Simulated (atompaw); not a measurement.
# K: generating and testing a PAW (atompaw) potential

Aim: build the potential from the settings below, then test how well it stands in for the atom: scattering, ghost states and the plane-wave cutoff that it needs.

Program: atompaw 4.2.0.5. Reference atom: PBEsol, scalar-relativistic, spherical and spin-unpolarised. All values are calculated.

### 1 Starting point

Typed settings, in words:

- element: potassium (K, Z = 19)
- type: PAW
- frozen core: [Ne] 3s2
- valence charge: 7
- reference configuration: 3p6 3d0 4s0.5 4p0 (charge +0.5)
- partial waves: 4s (bound); 4s channel at 0.8 Ry; 3p (bound); 4p (bound, empty); 3d (bound, empty); 3d channel at 0.5 Ry
- local potential: bessel scheme, radius 2.00 bohr
- core correction: smooth core density matched at 1.90 bohr
- augmentation charge: besselshape compensation charge, radius 2.60 bohr; PAW radius 3.00 bohr; waves and projectors: bloechl

An earlier all-electron run gives the scale for the radii.

All-electron outer shells of the reference configuration (PBEsol, scalar-relativistic, ld1.x):

```
shell  level (eV)  outermost node (bohr)  outermost maximum (bohr)
   2p     -282.73                      –                      0.26
   3s      -38.08                   0.48                      1.07
   3p      -21.59                   0.45                      1.15
   4s       -4.20                   1.58                      3.88
   4p       -2.34                   1.85                      5.17
   3d       -1.48                      –                      2.38
```

### 2 Generating the potential

The input, K.input:

```
K 19
GGA-PBESOL scalarrelativistic loggrid 1500 logderivrange -4 5 226
4 4 3 0 0 0
4 0 0.5
4 1 0
3 2 0
0 0 0
c
c
c
v
c
v
v
v
2
3.00 2.60 2.00 1.90
y
0.8
n
n
y
0.5
n
bloechl besselshape
bessel
PWSCFOUT
UPFDX 0.0125d0 UPFXMIN -7.d0 UPFZMESH 19.d0
END
```

Command:

```
$ atompaw < K.input > K.log
```

Output in the file K (summary file):

```text
 Completed calculations for K (AE)

 Exchange-correlation type: GGA, Perdew-Burke-Ernzerhof modified (PBEsol)

 Radial integration grid is logarithmic 
 r0 =   4.2633078E-04 h =   8.1002849E-03   n =      1500 rmax =   8.0000000E+01

 Scalar relativistic calculation

 AEatom converged in  40 iterations
   nz     =  19.00
   delta  =       6.286748199372E-12

 All Electron Orbital energies:         
  n  l      occupancy      energy
  1  0      2.0000000E+00 -2.5871888E+02
  2  0      2.0000000E+00 -2.6142849E+01
  3  0      2.0000000E+00 -2.7986665E+00
  4  0      5.0000000E-01 -3.0859911E-01
  2  1      6.0000000E+00 -2.0780360E+01
  3  1      6.0000000E+00 -1.5872489E+00
  4  1      0.0000000E+00 -1.7176874E-01
  3  2      0.0000000E+00 -1.0906017E-01

 Total energy
   Total                    :    -1202.45017136048659

 ---
 Completed calculations for K (SC)

 Exchange-correlation type: GGA, Perdew-Burke-Ernzerhof modified (PBEsol)

 Radial integration grid is logarithmic 
 r0 =   4.2633078E-04 h =   8.1002849E-03   n =      1500 rmax =   8.0000000E+01

 Scalar relativistic calculation

 SCatom converged in   3 iterations
   nz     =  19.00
   delta  =       1.613421928770E-17

 Valence Electron Orbital energies:         
  n  l      occupancy      energy
   4  0      5.0000000E-01 -3.0859911E-01
   3  1      6.0000000E+00 -1.5872489E+00
   4  1      0.0000000E+00 -1.7176875E-01
   3  2      0.0000000E+00 -1.0906018E-01

 Total energy
   Total                    :    -1202.45017136008778
   Valence                  :      -89.61682719723687

 PAW parameters: 
       lmax =            2
         rc =    3.0079984060674043     
        irc =         1095
   rc_shape =    2.5998337502333788     
    rc_vloc =    2.0060946275799463     
    rc_core =    1.9109061768481492     
   Vloc: truncated form - Vps(r)=A.sin(qr)/r for r<rc
   Projector type: Bloechl + Gram-Schmidt ortho.
   Bessel compensation charge shape zeroed at   2.5998E+00

 Number of basis functions     6
 No.   n  nodes  l      Energy         Cp coeff         Occ
  1    4    3    0   -0.3085991E+00 -0.9776831E+01  0.5000000E+00
  2  999    4    0    0.8000000E+00  0.2386580E+00  0.0000000E+00
  3    3    1    1   -0.1587249E+01  0.3411571E+01  0.6000000E+01
  4    4    2    1   -0.1717687E+00  0.4206305E+01  0.0000000E+00
  5    3    0    2   -0.1090602E+00  0.3104380E+01  0.0000000E+00
  6  999    1    2    0.5000000E+00  0.4524966E+01  0.0000000E+00

 Eigenvalues of overlap operator (in the basis of projectors):
    1        2.39009533E-02
    2        3.88937394E-02
    3        2.52879832E+00
    4        1.98740420E+01
    5        2.09394985E+01
    6        2.28875007E+01

 Orbital leakage outside PAW augmentation regions
   orb  is_core?  %out_of_sphere
   1 0    T           0.00
   2 0    T           0.00
   3 0    T           0.45
   4 0    F          83.64
   2 1    T           0.00
   3 1    F           1.95
   4 1    F          94.84
   3 2    F          70.61

 Summary of PAW energies
   Total valence energy     :    -89.61682670286564
   Smooth energy            :      7.88101264901266
   One center               :    -97.49783935187830
   Smooth kinetic           :      8.75829460850397
   Vloc energy              :      1.07155743258313
   Smooth exch-corr         :     -4.53248123346444
   One-center xc            :    -60.42409884819871
```

Run time: 6.6 s. Hardware: 1 thread, shared host.

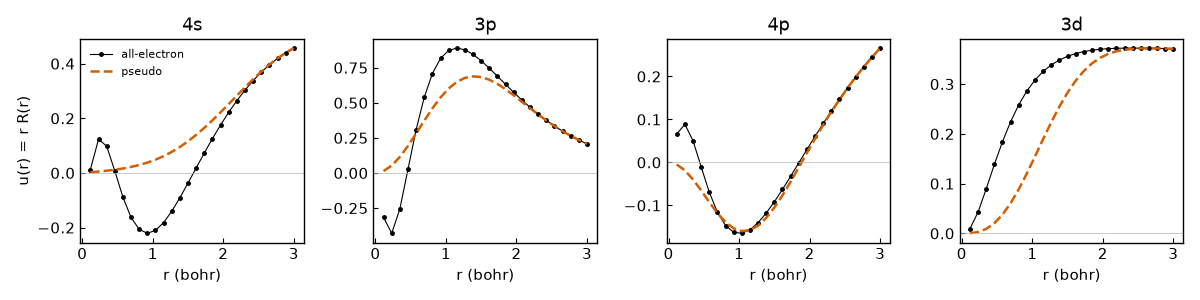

Bound waves of the atom and their pseudo partners (4s, 3p, 4p, 3d). The curves join 26 sampled radii, too few to resolve the innermost nodes.

### 3 Scattering by logarithmic derivatives

Taken from the files of the generation run. The phase is arctan(r·u′/u) with u = r·R, unwrapped, with energies in Ry. A pole is an energy at which the radial function vanishes at the test radius. The pseudo phase is shifted by a multiple of π to meet the all-electron one at the reference energy. Levels narrower than the energy grid can be missing from the poles. The last column is the largest difference on the grid between −1 and +1 Ry.

```tsv
channel	radius (bohr)	reference (Ry)	poles AE	poles PS	window around the reference with phases within 0.05 rad (Ry)	largest difference near zero (rad)
s	3.01	-0.31	-2.76, 2.09	-1.42, 2.13	-1.3 to 3.8	0.004
p	3.01	-0.17	-1.49, 2.84	-1.49, 2.92	below 4.7	0.008
d	3.01	-0.11	0.42, 3.92	0.42, 4.32	below 1.7	0.000
```

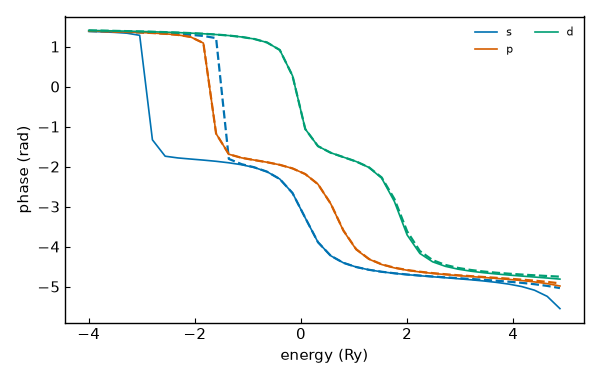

All-electron (solid) and pseudo (dashed) phases against energy.

### 4 Cutoff and ghost test in a Bessel basis

A separate test, outside the generator: the pseudo-atom's Hamiltonian at the reference potential is diagonalised in spherical Bessel functions j_l(qr) that vanish at 20 bohr, with q² up to the cutoff.

All-electron valence levels (Ry): 4s -0.3086, 3p -1.5872, 4p -0.1718, 3d -0.1091. The lowest levels of each channel (Ry) by cutoff; the last column sums, over occupied levels, occupation times the distance from the level at 400 Ry. A positive value at high cutoff is not a bound level.

```csv
cutoff (Ry),s #1,s #2,p #1,p #2,d #1,f #1,Σ f·Δε (mRy)
8,-0.3888,-0.3068,-1.5387,-0.1620,-0.1006,0.0151,292.5
10,-0.9724,-0.3085,-1.5672,-0.1663,-0.1054,0.0151,120.3
15,-1.4000,-0.3086,-1.5862,-0.1712,-0.1087,0.0151,6.5
18,-1.4219,-0.3086,-1.5870,-0.1716,-0.1089,0.0151,1.7
21,-1.4227,-0.3086,-1.5872,-0.1717,-0.1090,0.0151,0.4
25,-1.4229,-0.3086,-1.5872,-0.1717,-0.1090,0.0151,0.1
30,-1.4231,-0.3086,-1.5873,-0.1717,-0.1090,0.0151,0.0
400,-1.4232,-0.3086,-1.5873,-0.1717,-0.1090,0.0151,0.0
```

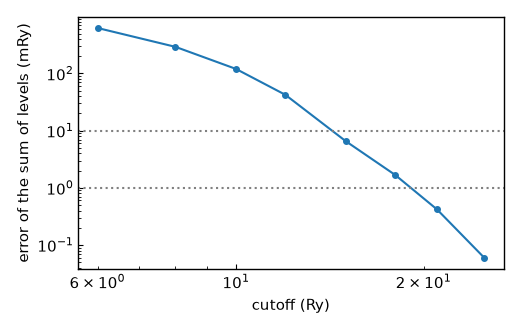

Occupation-weighted error of the valence levels against the cutoff; the dotted lines mark 10 and 1 mRy.

The sum stays within 10 mRy from 15 Ry and within 1 mRy from 21 Ry. The sum leaves out empty levels, which can need more. Ghost test: ghost state, bound below the all-electron valence or empty levels of the same l: s at -19.4 eV.

### 5 What came out

| quantity | value |
| --- | --- |
| cutoffs for 10 and 1 mRy, occupied levels | 15 Ry and 21 Ry |
| bound ghosts | s at -19.36 eV |
| largest phase difference near zero energy, channels read | 0.008 rad |
| lowest eigenvalue of the overlap (Bessel basis) | 0.029 (s) |
| share of valence orbitals outside the PAW sphere | 4s 84 %, 3p 2 %, 4p 95 %, 3d 71 % |
| UPF file | written |

It has a bound ghost (s), a state that the atom doesn't have, and that rules the file out. It counts as soft on the atom at that tolerance, with 15 Ry needed at the looser tolerance. The slowest occupied level is 3p: taken alone it needs 18 Ry to come within 1 mRy, against 10 Ry for 4s. Near zero energy the phases of the channels with partial waves agree within 0.008 rad.
